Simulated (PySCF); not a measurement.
# C₄H₁₂Pb: NMR shieldings

What do calculations give for the NMR shieldings of C₄H₁₂Pb (`[CH3][Pb]([CH3])([CH3])[CH3]`)?

Programs: PySCF 2.14.0, with routines of our own; each step states its level. All values are computed. Atoms count from 0.

## (1) The system as given

17 atoms, charge 0, multiplicity 1; geometry from: GFN2-xTB.

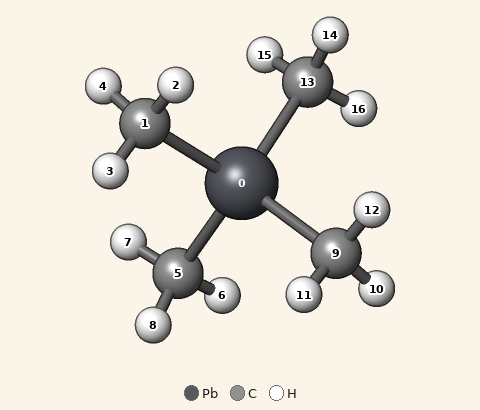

The starting geometry (lead dark grey, carbon grey, hydrogen white); sticks join atoms by distance alone.

## (2) NMR shieldings: PBE0/pcJ-1 Pb:dyall-v2z, spin-free

The job: settings as JSON, then the geometry in Å.

```
{"job": {"xc": "PBE0", "basis": {"default": "pcJ-1", "Pb": "dyall-v2z"}, "rel": "sf", "two": true, "kind": "hnmr"}, "charge": 0, "multiplicity": 1}
Pb     0.002820     0.001320    -0.002930
C     -0.007450    -0.014060     2.296190
H     -1.025570     0.065370     2.650840
H      0.567870     0.822310     2.668810
H      0.426650    -0.936510     2.656510
C      2.172770     0.003950    -0.769990
H      2.174490    -0.114610    -1.844480
H      2.717210    -0.814000    -0.318980
H      2.651600     0.938240    -0.511830
C     -1.083860     1.883900    -0.750940
H     -0.965550     1.974090    -1.821620
H     -0.664500     2.755870    -0.268490
H     -2.135220     1.811860    -0.510250
C     -1.080670    -1.872380    -0.776840
H     -2.052630    -1.951570    -0.309090
H     -0.495430    -2.749630    -0.538110
H     -1.202540    -1.804180    -1.848800
```

Level: PBE0/pcJ-1 Pb:dyall-v2z GIAO NMR shielding, X2C without spin-orbit coupling but with the spin-dependent field terms, Gaussian nuclei, gas phase.

On the command line:

```sh
$ OMP_NUM_THREADS=1 python heavy_run.py task.json out
```

One launch serves the whole session: the jobs run in the order shown.

Log:

```text
spin-free SCF
coarse grid: 59048 points
cycle   1  E = -21045.1987594812  dE = -1.196e+00  |g| = 1.918e+00  |ddm| = 3.155e+00
cycle   2  E = -21045.1664106175  dE =  3.235e-02  |g| = 7.445e-01  |ddm| = 9.745e-01
cycle   3  E = -21045.2010526500  dE = -3.464e-02  |g| = 7.004e-01  |ddm| = 1.017e+00
cycle   4  E = -21045.2765899403  dE = -7.554e-02  |g| = 7.954e-02  |ddm| = 4.567e-01
cycle   5  E = -21045.2773963912  dE = -8.065e-04  |g| = 5.238e-03  |ddm| = 4.311e-02
cycle   6  E = -21045.2773987742  dE = -2.383e-06  |g| = 3.258e-03  |ddm| = 8.335e-03
cycle   7  E = -21045.2774004175  dE = -1.643e-06  |g| = 1.752e-04  |ddm| = 3.766e-03
final grid: 124280 points
cycle   8  E = -21045.2721424003  dE = -2.712e-04  |g| = 7.049e-02  |ddm| = 9.743e-04
cycle   9  E = -21045.2721423979  dE =  2.430e-09  |g| = 3.384e-04  |ddm| = 3.974e-04
cycle  10  E = -21045.2721423883  dE =  9.604e-09  |g| = 3.863e-04  |ddm| = 5.134e-04
cycle  11  E = -21045.2721424085  dE = -2.017e-08  |g| = 2.480e-05  |ddm| = 2.743e-04
cycle  12  E = -21045.2721424086  dE = -1.637e-10  |g| = 3.888e-06  |ddm| = 2.649e-05
converged SCF energy = -21045.2721424086
two-component SCF
cycle   1  E = -21045.2721424071  dE = -2.105e+04  |FDS-SDF| = 3.888e-06
cycle   2  E = -21045.2721424071  dE =  0.000e+00  |FDS-SDF| = 5.066e-06
converged, E = -21045.2721424071

Field gradients (au) and densities at the nuclei (bohr^-3)
atom        Vxx        Vyy        Vzz        centre      nuclear mean
  0 Pb    -0.0005    -0.0283     0.0288    2717500.027    2473066.382
  1 C     -0.0495    -0.0496     0.0991        125.754        125.752
  2 H     -0.1604    -0.1665     0.3269          0.478          0.478
  3 H     -0.1600    -0.1663     0.3263          0.478          0.478
  4 H     -0.1601    -0.1664     0.3265          0.478          0.478
  5 C     -0.0506    -0.0508     0.1014        125.754        125.752
  6 H     -0.1604    -0.1665     0.3269          0.478          0.478
  7 H     -0.1603    -0.1664     0.3267          0.478          0.478
  8 H     -0.1603    -0.1665     0.3268          0.478          0.478
  9 C     -0.0497    -0.0501     0.0998        125.754        125.752
 10 H     -0.1604    -0.1667     0.3271          0.478          0.478
 11 H     -0.1602    -0.1664     0.3266          0.478          0.478
 12 H     -0.1604    -0.1666     0.3270          0.478          0.478
 13 C     -0.0493    -0.0500     0.0993        125.754        125.752
 14 H     -0.1599    -0.1661     0.3260          0.478          0.478
 15 H     -0.1602    -0.1663     0.3265          0.478          0.478
 16 H     -0.1603    -0.1666     0.3269          0.478          0.478
without picture change
  0 Pb                          -0.0377                   7255540.125

Core orbital energies (eV)
atom   shell        mean    spread
  0 Pb 1s       -87941.450   0.000
  0 Pb 2s       -15765.862   0.000
  0 Pb 3s        -3803.168   0.000
  0 Pb 4s         -870.522   0.000
  0 Pb 5s         -148.879   0.000
  0 Pb 6s          -15.921   0.000
  0 Pb 2p1/2    -13594.869   0.000
  0 Pb 2p3/2    -13594.869   0.000
  0 Pb 3p1/2     -3174.640   0.000
  0 Pb 3p3/2     -3174.640   0.000
  0 Pb 4p1/2      -662.342   0.000
  0 Pb 4p3/2      -662.342   0.000
  0 Pb 5p1/2       -90.313   0.000
  0 Pb 5p3/2       -90.312   0.000
  0 Pb 3d3/2     -2500.434   0.000
  0 Pb 3d5/2     -2500.434   0.000
  0 Pb 4d3/2      -411.837   0.000
  0 Pb 4d5/2      -411.836   0.000
  0 Pb 5d3/2       -22.843   0.001
  0 Pb 5d5/2       -22.727   0.170
  0 Pb 4f5/2      -137.954   0.000
  0 Pb 4f7/2      -137.952   0.002

Shielding tensors (ppm)
atom      isotropic    diamagn.    paramagn.     s11        s22        s33       span
  0 Pb    11236.61     8741.87     2494.74   11234.59   11235.76   11239.49       4.90
  1 C       184.04      251.36      -67.32     175.21     175.38     201.53      26.32
  2 H        31.40       31.04        0.35      24.97      28.25      40.98      16.01
  3 H        31.38       31.01        0.37      24.96      28.20      40.98      16.03
  4 H        31.38       31.02        0.36      24.95      28.21      40.98      16.02
  5 C       183.94      251.32      -67.38     174.92     175.28     201.61      26.70
  6 H        31.38       31.01        0.37      24.94      28.23      40.96      16.02
  7 H        31.38       31.01        0.37      24.95      28.23      40.97      16.02
  8 H        31.37       30.99        0.37      24.95      28.21      40.96      16.01
  9 C       184.08      251.40      -67.32     175.23     175.41     201.60      26.36
 10 H        31.38       31.01        0.37      24.94      28.21      40.99      16.04
 11 H        31.39       31.03        0.36      24.93      28.24      40.98      16.05
 12 H        31.39       31.03        0.35      24.94      28.25      40.97      16.03
 13 C       184.07      251.38      -67.31     175.01     175.62     201.58      26.56
 14 H        31.38       31.01        0.37      24.95      28.22      40.97      16.02
 15 H        31.38       31.03        0.36      24.93      28.24      40.97      16.04
 16 H        31.38       31.02        0.36      24.94      28.22      40.98      16.05
```

Run time: 6.5 min. Hardware: 1 thread of Intel Xeon 6975P-C, shared host; peak memory 2.8 GiB.

## (3) NMR shieldings: PBE0/pcJ-1 Pb:dyall-v2z, non-relativistic

The job, as its differences from that of step 2:

```diff
@@ -1,2 +1,2 @@
-{"job": {"xc": "PBE0", "basis": {"default": "pcJ-1", "Pb": "dyall-v2z"}, "rel": "sf", "two": true, "kind": "hnmr"}, "charge": 0, "multiplicity": 1}
+{"job": {"xc": "PBE0", "basis": {"default": "pcJ-1", "Pb": "dyall-v2z"}, "rel": "nr", "kind": "hnmr"}, "charge": 0, "multiplicity": 1}
 Pb     0.002820     0.001320    -0.002930
```

Level: PBE0/pcJ-1 Pb:dyall-v2z GIAO NMR shielding, non-relativistic, Gaussian nuclei, gas phase.

Log:

```text
non-relativistic SCF
coarse grid: 59048 points
cycle   1  E = -19683.5477854737  dE = -4.439e+03  |g| = 3.878e+01  |ddm| = 9.765e+00
cycle   2  E = -19683.7419196590  dE = -1.941e-01  |g| = 1.348e+01  |ddm| = 4.256e+00
cycle   3  E = -19684.9488021714  dE = -1.207e+00  |g| = 7.934e+00  |ddm| = 4.691e+00
cycle   4  E = -19686.5641169947  dE = -1.615e+00  |g| = 8.310e-01  |ddm| = 2.495e+00
cycle   5  E = -19686.6074201540  dE = -4.330e-02  |g| = 2.271e-01  |ddm| = 7.530e-01
cycle   6  E = -19686.6158840592  dE = -8.464e-03  |g| = 4.356e-02  |ddm| = 2.483e-01
cycle   7  E = -19686.6163349815  dE = -4.509e-04  |g| = 8.815e-03  |ddm| = 4.252e-02
cycle   8  E = -19686.6163493043  dE = -1.432e-05  |g| = 1.010e-03  |ddm| = 8.858e-03
cycle   9  E = -19686.6163496042  dE = -3.000e-07  |g| = 1.054e-04  |ddm| = 1.606e-03
final grid: 124280 points
cycle  10  E = -19686.6156450640  dE = -3.299e-07  |g| = 2.640e-03  |ddm| = 9.932e-04
cycle  11  E = -19686.6156450640  dE =  7.276e-12  |g| = 1.616e-04  |ddm| = 1.686e-04
cycle  12  E = -19686.6156450629  dE =  1.120e-09  |g| = 1.687e-04  |ddm| = 1.791e-04
cycle  13  E = -19686.6156450662  dE = -3.311e-09  |g| = 1.861e-05  |ddm| = 1.125e-04
converged SCF energy = -19686.6156450662
check of the scalar solution
cycle   1  E = -19686.6156450661  dE = -1.969e+04  |FDS-SDF| = 1.861e-05
cycle   2  E = -19686.6156450661  dE = -3.274e-11  |FDS-SDF| = 2.257e-05
converged, E = -19686.6156450661

Field gradients (au) and densities at the nuclei (bohr^-3)
atom        Vxx        Vyy        Vzz        centre      nuclear mean
  0 Pb     0.0027     0.0175    -0.0202     389875.613     387310.441
  1 C     -0.0084    -0.0085     0.0169        125.154        125.152
  2 H     -0.1600    -0.1684     0.3284          0.477          0.477
  3 H     -0.1596    -0.1682     0.3278          0.477          0.477
  4 H     -0.1597    -0.1683     0.3280          0.477          0.477
  5 C     -0.0094    -0.0098     0.0192        125.154        125.152
  6 H     -0.1600    -0.1684     0.3284          0.477          0.477
  7 H     -0.1599    -0.1683     0.3282          0.477          0.477
  8 H     -0.1598    -0.1684     0.3282          0.477          0.477
  9 C     -0.0084    -0.0089     0.0174        125.154        125.152
 10 H     -0.1599    -0.1686     0.3285          0.477          0.477
 11 H     -0.1598    -0.1683     0.3281          0.477          0.477
 12 H     -0.1600    -0.1685     0.3285          0.477          0.477
 13 C     -0.0082    -0.0088     0.0170        125.154        125.151
 14 H     -0.1594    -0.1680     0.3274          0.477          0.477
 15 H     -0.1598    -0.1682     0.3280          0.477          0.477
 16 H     -0.1599    -0.1685     0.3284          0.477          0.477

Core orbital energies (eV)
atom   shell        mean    spread
  0 Pb 1s       -79138.179   0.000
  0 Pb 2s       -13372.166   0.000
  0 Pb 3s        -3203.432   0.000
  0 Pb 4s         -717.941   0.000
  0 Pb 5s         -119.719   0.000
  0 Pb 2p       -12873.503   0.000
  0 Pb 3p        -2965.824   0.000
  0 Pb 4p         -613.202   0.000
  0 Pb 5p          -84.081   0.001
  0 Pb 3d        -2523.485   0.000
  0 Pb 4d         -420.072   0.002
  0 Pb 5d          -26.268   0.119
  0 Pb 4f         -157.346   0.003

Shielding tensors (ppm)
atom      isotropic    diamagn.    paramagn.     s11        s22        s33       span
  0 Pb     5727.90    10062.50    -4334.60    5726.09    5727.15    5730.45       4.36
  1 C       200.92      253.94      -53.02     200.53     200.68     201.55       1.02
  2 H        32.09       31.26        0.83      25.08      28.84      42.34      17.26
  3 H        32.07       31.23        0.84      25.07      28.79      42.35      17.28
  4 H        32.07       31.24        0.83      25.07      28.80      42.34      17.27
  5 C       200.88      253.90      -53.01     200.33     200.68     201.64       1.32
  6 H        32.07       31.23        0.84      25.06      28.83      42.33      17.27
  7 H        32.07       31.23        0.85      25.06      28.82      42.34      17.28
  8 H        32.06       31.22        0.85      25.06      28.80      42.33      17.27
  9 C       201.03      253.98      -52.96     200.64     200.80     201.64       1.00
 10 H        32.07       31.23        0.84      25.06      28.80      42.36      17.30
 11 H        32.08       31.25        0.83      25.04      28.84      42.35      17.30
 12 H        32.08       31.25        0.83      25.05      28.85      42.34      17.29
 13 C       200.99      253.96      -52.97     200.37     200.99     201.62       1.24
 14 H        32.07       31.23        0.84      25.06      28.81      42.34      17.28
 15 H        32.07       31.24        0.83      25.04      28.84      42.33      17.29
 16 H        32.07       31.24        0.83      25.05      28.81      42.35      17.30
```

Run time: 2.6 min. Hardware: 1 thread of Intel Xeon 6975P-C, shared host; peak memory 2.1 GiB.

## (4) NMR shieldings: GIAO PBE0/pcJ-1 Pb:def2-TZVP, core potentials from Rb on, else non-relativistic

The job, as its differences from that of step 3:

```diff
@@ -1,2 +1,2 @@
-{"job": {"xc": "PBE0", "basis": {"default": "pcJ-1", "Pb": "dyall-v2z"}, "rel": "nr", "kind": "hnmr"}, "charge": 0, "multiplicity": 1}
+{"job": {"xc": "PBE0", "basis": {"default": "pcJ-1", "Pb": "def2-TZVP"}, "rel": "ecp", "pop": false, "kind": "hnmr"}, "charge": 0, "multiplicity": 1}
 Pb     0.002820     0.001320    -0.002930
```

Method: GIAO PBE0/pcJ-1 Pb:def2-TZVP NMR shielding, scalar-relativistic core potentials on the heavy atoms, no spin-orbit coupling, gas phase.

Log:

```text
coarse grid: 59048 points
cycle   1  E = -350.9064694151  dE = -3.099e+01  |g| = 2.377e+00  |ddm| = 1.083e+01
cycle   2  E = -349.7284942084  dE =  1.178e+00  |g| = 3.673e+00  |ddm| = 8.060e+00
cycle   3  E = -352.2638717589  dE = -2.535e+00  |g| = 1.940e-01  |ddm| = 5.047e+00
cycle   4  E = -352.2740241877  dE = -1.015e-02  |g| = 7.451e-02  |ddm| = 4.679e-01
cycle   5  E = -352.2753098631  dE = -1.286e-03  |g| = 1.705e-02  |ddm| = 7.937e-02
cycle   6  E = -352.2753836809  dE = -7.382e-05  |g| = 4.621e-03  |ddm| = 1.932e-02
cycle   7  E = -352.2753894190  dE = -5.738e-06  |g| = 4.300e-04  |ddm| = 6.155e-03
final grid: 124280 points
cycle   8  E = -352.2753564443  dE =  1.881e-08  |g| = 6.533e-04  |ddm| = 1.863e-03
cycle   9  E = -352.2753562943  dE =  1.500e-07  |g| = 1.008e-03  |ddm| = 1.563e-03
cycle  10  E = -352.2753565555  dE = -2.611e-07  |g| = 5.330e-05  |ddm| = 9.243e-04
cycle  11  E = -352.2753565562  dE = -7.277e-10  |g| = 5.012e-06  |ddm| = 6.739e-05
converged SCF energy = -352.2753565562

GIAO shielding tensors (ppm)
atom      isotropic    diamagn.    paramagn.     s11        s22        s33       span
  0 Pb         nan         nan         nan        nan        nan        nan        nan
  1 C      183.764     252.327     -68.563    176.336    176.517    198.441     22.105
  2 H       31.387      31.090       0.297     25.414     28.605     40.141     14.726
  3 H       31.374      31.057       0.316     25.406     28.558     40.158     14.752
  4 H       31.372      31.061       0.311     25.404     28.564     40.149     14.745
  5 C      183.657     252.292     -68.635    176.044    176.395    198.531     22.488
  6 H       31.372      31.059       0.313     25.395     28.589     40.133     14.738
  7 H       31.374      31.057       0.317     25.396     28.583     40.144     14.748
  8 H       31.361      31.041       0.320     25.392     28.560     40.130     14.738
  9 C      183.801     252.356     -68.555    176.361    176.535    198.509     22.148
 10 H       31.373      31.056       0.317     25.396     28.563     40.159     14.763
 11 H       31.379      31.072       0.306     25.386     28.603     40.147     14.761
 12 H       31.376      31.079       0.297     25.388     28.606     40.134     14.746
 13 C      183.797     252.338     -68.541    176.153    176.751    198.486     22.333
 14 H       31.374      31.061       0.313     25.402     28.575     40.145     14.743
 15 H       31.371      31.070       0.301     25.381     28.600     40.133     14.752
 16 H       31.373      31.062       0.310     25.392     28.574     40.153     14.761
```

Wall time 38 s (1 thread of Intel Xeon 6975P-C, shared host); peak memory 1.5 GiB.

An atom whose core is replaced by a potential has no meaningful shielding, so its row holds no numbers.

## (5) Shieldings side by side

```
                                                                                    run      Pb0     C9     C5    C13     C1   H12   H15     time
             step 2, PBE0/pcJ-1 Pb:dyall-v2z, spin-free with spin-dependent field terms  11236.6  184.1  183.9  184.1  184.0  31.4  31.4  6.5 min
                                      step 3, PBE0/pcJ-1 Pb:dyall-v2z, non-relativistic   5727.9  201.0  200.9  201.0  200.9  32.1  32.1  2.6 min
step 4, GIAO PBE0/pcJ-1 Pb:def2-TZVP, core potentials from Rb on, else non-relativistic        –  183.8  183.7  183.8  183.8  31.4  31.4     38 s
```

## (6) Results

| quantity | value |
| --- | --- |
| shieldings (step 2, PBE0/pcJ-1 Pb:dyall-v2z, spin-free with spin-dependent field terms) | Pb0 11236.6, C1 184.0, C5 183.9, C9 184.1, C13 184.1 ppm |
| shieldings (step 3, PBE0/pcJ-1 Pb:dyall-v2z, non-relativistic) | Pb0 5727.9, C1 200.9, C5 200.9, C9 201.0, C13 201.0 ppm |
| shieldings (step 4, GIAO PBE0/pcJ-1 Pb:def2-TZVP, core potentials from Rb on, else non-relativistic) | C1 183.8, C5 183.7, C9 183.8, C13 183.8 ppm |

What this shows: The steps not marked spin–orbit leave spin-orbit coupling out. Pb0 moves most between the runs, by 5509 ppm; the labels say what changes from run to run. No run holds spin-orbit coupling, which is large for shieldings at and beside heavy atoms. The geometry comes from tight binding, which is rough for metal atoms, and these values hang on it.
